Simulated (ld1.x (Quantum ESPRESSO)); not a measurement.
# Pseudopotential generation for Th

System: thorium (Th, Z = 90), core [Xe] 4f14 5d10 6s2, reference valence 5f0 6p6 6d2 7s2 7p0, valence charge 10.
Method: ultrasoft potential, PBE, scalar-relativistic, made with ld1.x (Quantum ESPRESSO) 7.5.

## Input file
```
 &input
   title='Th', zed=90., rel=1, dft='PBE', iswitch=3,
   config='[Rn] 5f0 6d2 7s2 7p0',
   nld=4, rlderiv=3.60, eminld=-4.0, emaxld=5.0, deld=0.02
 /
 &inputp
   pseudotype=3, tm=.true., lloc=-1, rcloc=1.50,
   nlcc=.true.,
   which_augfun='PSQ', rmatch_augfun=1.80,
   file_pseudopw='Th.UPF', file_wfcaegen='ae.wfc', file_wfcncgen='nc.wfc', file_beta='beta', file_chi='chi', file_wfcusgen='us.wfc'
 /
8
7S  1  0   2.00   0.00  2.50  3.20  0.0
7S  1  0   0.00   1.80  2.50  3.20  0.0
6P  2  1   6.00   0.00  3.05  3.30  0.0
7P  3  1   0.00   0.00  3.05  3.30  0.0
6D  3  2   2.00   0.00  2.40  3.10  0.0
6D  3  2   0.00   0.30  2.40  3.10  0.0
5F  4  3   0.00   0.00  1.75  2.00  0.0
5F  4  3   0.00   0.50  1.75  2.00  0.0
 &test
   configts(1)='5f0 6p6 6d2 7s2 7p0'
 /
```

Launched with:
```bash
ld1.x < Th.in > Th.out
```

## The program's output
```
     Program LD1 v.7.5
     --------------------------- All-electron run ----------------------------

     Th
     scalar relativistic calculation

     atomic number is 90.00
     dft =PBE   lsd =0 sic =0 latt =0  beta=0.20 tr2=1.0E-14
     Exchange-correlation= PBE
                           (   1   4   3   4   0   0   0)
     mesh =1289 r(mesh) =  99.50325 a.u. xmin = -7.00 dx = 0.01250
     1 Ry =  13.60569312 eV, c = 137.03599908

     n l     nl                  e(Ry)          e(Ha)          e(eV)
     1 0     1S 1( 2.00)     -8089.5431     -4044.7715   -110063.8403
     2 0     2S 1( 2.00)     -1500.0551      -750.0275    -20409.2891
     2 1     2P 1( 6.00)     -1254.6239      -627.3120    -17070.0280
     3 0     3S 1( 2.00)      -375.9619      -187.9809     -5115.2219
     3 1     3P 1( 6.00)      -307.4729      -153.7365     -4183.3821
     4 0     4S 1( 2.00)       -94.5304       -47.2652     -1286.1518
     4 1     4P 1( 6.00)       -72.1496       -36.0748      -981.6452
     3 2     3D 1(10.00)      -246.2264      -123.1132     -3350.0809
     5 0     5S 1( 2.00)       -20.8196       -10.4098      -283.2655
     5 1     5P 1( 6.00)       -14.0063        -7.0031      -190.5651
     4 2     4D 1(10.00)       -48.9976       -24.4988      -666.6457
     6 0     6S 1( 2.00)        -3.3726        -1.6863       -45.8869
     5 2     5D 1(10.00)        -6.6807        -3.3403       -90.8955
     4 3     4F 1(14.00)       -24.2109       -12.1054      -329.4061
     6 1     6P 1( 6.00)        -1.7146        -0.8573       -23.3285
     5 3     5F 1( 0.00)        -0.2796        -0.1398        -3.8045
     6 2     6D 1( 2.00)        -0.2267        -0.1133        -3.0843
     7 0     7S 1( 2.00)        -0.3244        -0.1622        -4.4131
     7 1     7P 1( 0.00)        -0.0917        -0.0459        -1.2482

     final scf error:  5.6E-15 reached in  25 iterations

     Etot =  -52895.233354 Ry,  -26447.616677 Ha, -719676.312682 eV

     Ekin =   61732.312656 Ry,   30866.156328 Ha,  839910.901767 eV
     Encl = -133468.827397 Ry,  -66734.413699 Ha,-1815935.907054 eV
     Eh   =   19748.167878 Ry,    9874.083939 Ha,  268687.511892 eV
     Exc  =    -906.886491 Ry,    -453.443245 Ha,  -12338.819287 eV

     normalization and overlap integrals

     s(1S/1S) =  1.000000  <r> =   0.0141  <r2> =    0.0003  r(max) =   0.0084
     s(2S/2S) =  1.000000  <r> =   0.0592  <r2> =    0.0042  r(max) =   0.0498
     s(2P/2P) =  1.000000  <r> =   0.0549  <r2> =    0.0037  r(max) =   0.0423
     s(3S/3S) =  1.000000  <r> =   0.1527  <r2> =    0.0267  r(max) =   0.1405
     s(3P/3P) =  1.000000  <r> =   0.1565  <r2> =    0.0284  r(max) =   0.1441
     s(4S/4S) =  1.000000  <r> =   0.3316  <r2> =    0.1240  r(max) =   0.3167
     s(4P/4P) =  1.000000  <r> =   0.3565  <r2> =    0.1442  r(max) =   0.3371
     s(3D/3D) =  1.000000  <r> =   0.1422  <r2> =    0.0236  r(max) =   0.1165
     s(5S/5S) =  1.000000  <r> =   0.6972  <r2> =    0.5430  r(max) =   0.6621
     s(5P/5P) =  1.000000  <r> =   0.7848  <r2> =    0.6909  r(max) =   0.7318
     s(4D/4D) =  1.000000  <r> =   0.3707  <r2> =    0.1581  r(max) =   0.3371
     s(6S/6S) =  1.000000  <r> =   1.5341  <r2> =    2.6264  r(max) =   1.4193
     s(5D/5D) =  1.000000  <r> =   0.9287  <r2> =    0.9792  r(max) =   0.8292
     s(4F/4F) =  1.000000  <r> =   0.3702  <r2> =    0.1610  r(max) =   0.2975
     s(6P/6P) =  1.000000  <r> =   1.8774  <r2> =    3.9618  r(max) =   1.6698
     s(5F/5F) =  1.000000  <r> =   1.6009  <r2> =    3.2182  r(max) =   1.1476
     s(6D/6D) =  1.000000  <r> =   3.1485  <r2> =   11.7241  r(max) =   2.4295
     s(7S/7S) =  1.000000  <r> =   4.0641  <r2> =   18.6376  r(max) =   3.5349
     s(7P/7P) =  1.000000  <r> =   5.9758  <r2> =   40.9644  r(max) =   4.8924

     ------------------------ End of All-electron run ------------------------

     --------------------- Generating US pseudopotential ---------------------

      Generating local potential from pseudized AE potential:
      Matching radius rcloc =   1.5000

      Local pseudo, rcloc= 1.492 Estimated cut-off energy=    11.12 Ry

      Computing core charge for nlcc:

       r > 1.37 : true rho core
       r < 1.37 : rho core = a sin(br)/r    a=  10.37  b=   1.93

      Integrated core pseudo-charge :  10.14
      Wfc-us  7S rcutus= 3.239  Estimated cut-off energy=    11.59 Ry
      Wfc-us  7S rcutus= 3.239  Estimated cut-off energy=     7.38 Ry
      Wfc-us  6P rcutus= 3.321  Estimated cut-off energy=     8.00 Ry
      Wfc-us  7P rcutus= 3.321  Estimated cut-off energy=    14.92 Ry
      Wfc-us  6D rcutus= 3.081  Estimated cut-off energy=    12.02 Ry
      Wfc-us  6D rcutus= 3.081  Estimated cut-off energy=    14.01 Ry
      Wfc-us  5F rcutus= 2.014  Estimated cut-off energy=    39.03 Ry
      Wfc-us  5F rcutus= 2.014  Estimated cut-off energy=    47.89 Ry

     Q pseudized with Bessel functions
     Expected ecutrho=     569.0064 due to l1=  3   l2=  3

       Warning: n=1, l=0 expected 0 nodes, found 1
       Setting wfc to zero for this iteration
       (This warning will only be printed once per wavefunction)

       Zero norm: self consistency problem; state:  4 (l=  0, j=0.0)

 %%%%%%%%%%%%%%%%%%%%%%%%%%%%%%%%%%%%%%%%%%%%%%%%%%%%%%%%%%%%%%%%%%%%%%%%%%%%%%
     Error in routine chargeps (1):
     negative rho
 %%%%%%%%%%%%%%%%%%%%%%%%%%%%%%%%%%%%%%%%%%%%%%%%%%%%%%%%%%%%%%%%%%%%%%%%%%%%%%

     stopping ...
```

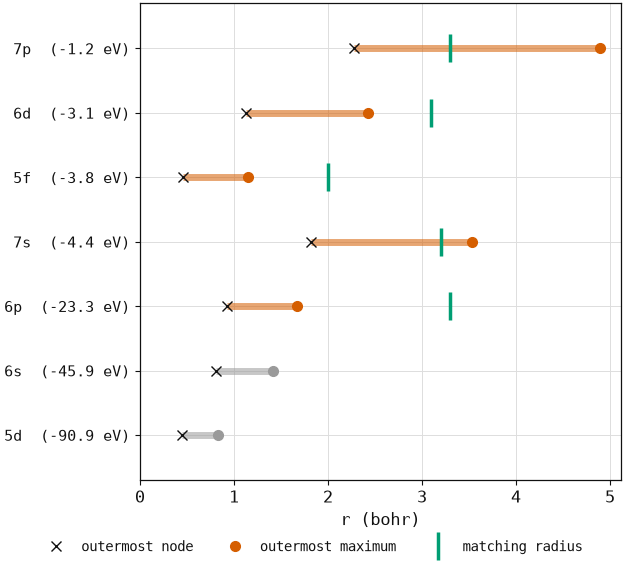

Figure 1. Outer shells of the all-electron reference atom: each bar runs from the outermost node (or the nucleus) to the outermost maximum of u(r); the tick is the radius chosen for the pseudo-wave. Shells without a tick have no pseudo-wave of their own. Levels, nodes and maxima are from ld1.x, scalar-relativistic.

- Radii against the shells: 6p: 3.30 bohr, outside the maximum; 7s: 3.20 bohr, between node and maximum; 5f: 2.00 bohr, outside the maximum; 6d: 3.10 bohr, outside the maximum; 7p: 3.30 bohr, between node and maximum.

## Outcome

```
 quantity                      value
  outcome        ended with an error
 hardware  1 CPU thread, shared host
wall time                     0.83 s
```

## What went wrong

The generator stopped with the message “chargeps: negative rho”. In words: the spherical valence density built from the smooth waves and the augmentation charge turned negative at some radius.
